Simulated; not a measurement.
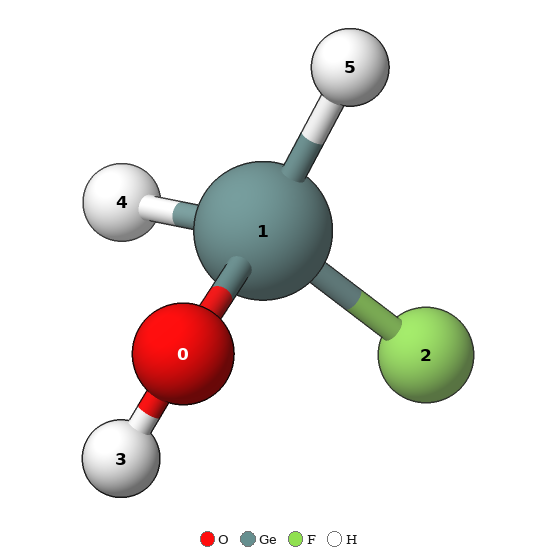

The picture shows the input geometry. Atoms are numbered from 0, in the order of the input.

Input:

```yaml
crystal:
  periodic: [false, false, false]
  atoms:
    - {symbol: O, position_ang: [-1.334855, -0.126436, -0.294593]}
    - {symbol: Ge, position_ang: [0.317954, 0.186998, 0.224237]}
    - {symbol: F, position_ang: [1.090673, -1.349608, 0.477170]}
    - {symbol: H, position_ang: [-1.394420, -0.538407, -1.159686]}
    - {symbol: H, position_ang: [1.145410, 0.875428, -0.869288]}
    - {symbol: H, position_ang: [0.217337, 0.887927, 1.575961]}
basis:
  gaussian: {orbitals: def2-SVP}
hamiltonian: {xc: {name: BLYP}, dispersion: d3bjatm}
md: {timestep: 2 fs, n_steps: 30, ensemble: nvt_langevin, temperature: 700, initial_velocities: maxwell_boltzmann, friction: 0.01, seed: 223}
```

It was started with:

```sh
dft run in.yaml --threads 2 --pin off --events-out ev --progress --plain --max-ram 22528MiB --backend cpu
```

Result (its end):

```
mean field -61321.96289426 eV, -2253.5405708449 hartree, gradient 6.5e-5 eV, S^2 0.000000; 0 other end points of the search recorded, 0 dependent functions left out
the calculation of the forces begins
reference -61321.96317095 eV, -2253.5405810128 hartree; 26, 26 occupied and 49, 49 virtual orbitals, 816 factors
816 factors; their error is unknown
mean field -61321.96289426 eV, -2253.5405708449 hartree, gradient 6.5e-5 eV, S^2 0.000000; 1 other end points of the search recorded, 0 dependent functions left out
the calculation of the forces begins
reference -61321.96317095 eV, -2253.5405810128 hartree; 26, 26 occupied and 49, 49 virtual orbitals, 816 factors
md step    30: t =    60.00 fs  T =   631.4 K  F+E_penalty+E_count = -61322.12245517 eV  E_kin = 0.489718 eV  (27 SCF iters, 3 dispersion substeps)
Total energy: -61322.12273186 eV, -2253.5464447680 hartree
Atom 0 at    -1.428976     0.083925    -0.120986 Å, force     1.699706     0.513457    -0.522981 eV/Å
Atom 1 at     0.431176     0.265704     0.260221 Å, force    -2.682457     0.118816     0.268692 eV/Å
Atom 2 at     0.905538    -1.343618     0.689588 Å, force     0.420775    -0.836647     0.141462 eV/Å
Atom 3 at    -1.547290     0.181300    -1.107917 Å, force     0.117661    -0.162353     0.857607 eV/Å
Atom 4 at     1.177955     0.622868    -1.013988 Å, force     0.345831     0.308272    -0.328408 eV/Å
Atom 5 at     0.511886     1.044552     1.613095 Å, force     0.098484     0.058455    -0.416372 eV/Å
Dipole moment:     0.186741     0.453934    -0.344793 e Å
```

Self-consistency was reached.

The run behind this (6 atoms in its input) needed 28 s (wall time) on 2 threads of AMD EPYC 7R13. The host was shared with other jobs. The program was a development build.
